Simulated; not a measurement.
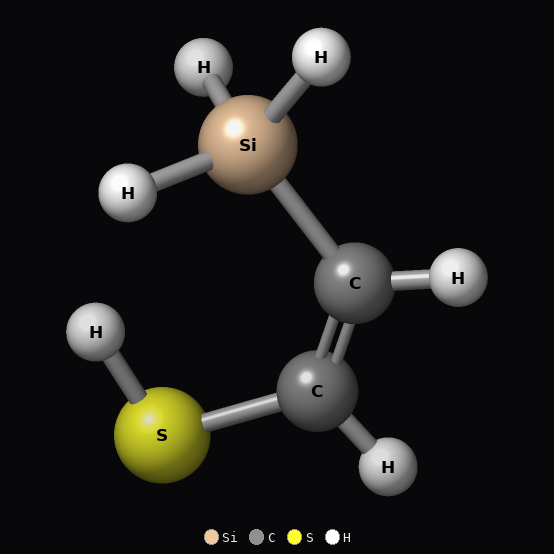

Starting geometry of the run.

Input file:

```yaml
crystal:
  periodic: [false, false, false]
  atoms:
    - {symbol: Si, position_ang: [-1.270639, 0.286356, -0.407596]}
    - {symbol: C, position_ang: [0.023559, -0.892573, 0.207057]}
    - {symbol: C, position_ang: [1.294698, -0.596838, 0.492836]}
    - {symbol: S, position_ang: [2.120193, 0.930507, 0.378881]}
    - {symbol: H, position_ang: [-2.467571, -0.478668, -0.839377]}
    - {symbol: H, position_ang: [-1.672608, 1.254575, 0.650790]}
    - {symbol: H, position_ang: [-0.764341, 1.084767, -1.560651]}
    - {symbol: H, position_ang: [-0.265846, -1.929665, 0.359176]}
    - {symbol: H, position_ang: [1.977273, -1.362393, 0.855002]}
    - {symbol: H, position_ang: [1.108380, 1.652832, -0.133218]}
basis:
  gaussian: {orbitals: "6-31G*"}
hamiltonian: {xc: {name: revPBE}}
md: {timestep: 0.5 fs, n_steps: 50, ensemble: nve, temperature: 1000, initial_velocities: maxwell_boltzmann, seed: 392}
```

Command:

```sh
dft run in.yaml --threads 2 --pin off --events-out ev --progress --plain --max-ram 4352MiB
```

What the program printed (its end):

```
mean field -20878.08380298 eV, -767.2554280862 hartree, gradient 2.7e-5 eV, S^2 0.000000; 1 other end points of the search recorded, 0 dependent functions left out
the calculation of the forces begins
reference -20878.08384567 eV, -767.2554296547 hartree; 24, 24 occupied and 56, 56 virtual orbitals, 1014 factors
md step    50: t =    25.00 fs  T =   529.0 K  F+E_penalty+E_count = -20878.08380298 eV  E_kin = 0.547056 eV  conserved = -20877.53674692 eV  (29 SCF iters)
Total energy: -20878.08384567 eV, -767.2554296547 hartree
Atom 0 at    -1.289149     0.280596    -0.437936 Å, force    -0.977098     0.365695    -0.188064 eV/Å
Atom 1 at     0.032895    -0.941896     0.183141 Å, force    -2.548353    -1.562423     0.053042 eV/Å
Atom 2 at     1.268110    -0.688394     0.562775 Å, force     1.109321     3.404901    -0.933434 eV/Å
Atom 3 at     2.152798     0.981683     0.359238 Å, force     0.544426    -2.083165     0.040942 eV/Å
Atom 4 at    -2.780299    -0.243571    -0.463628 Å, force     1.248697    -0.102402    -0.314115 eV/Å
Atom 5 at    -1.545032     1.400820     0.529798 Å, force     0.366557     0.113919     0.186148 eV/Å
Atom 6 at    -0.879614     1.007440    -1.739140 Å, force    -0.220041    -0.569787     0.462538 eV/Å
Atom 7 at    -0.258071    -2.028449     0.396488 Å, force     0.033796     1.162006    -0.409628 eV/Å
Atom 8 at     1.928690    -1.441938     0.837451 Å, force     1.550728    -1.434932     0.805767 eV/Å
Atom 9 at     1.133877     1.738609     0.692449 Å, force    -1.108033     0.706187     0.296804 eV/Å
Dipole moment:    -0.087912    -0.221053     0.087212 e Å
```

The calculation finished and met its thresholds.

The run behind this (10 atoms in its input) took 76 s of wall time on 2 threads of Arm Neoverse V1. The host was shared, so the time is rough. The program was a development build.
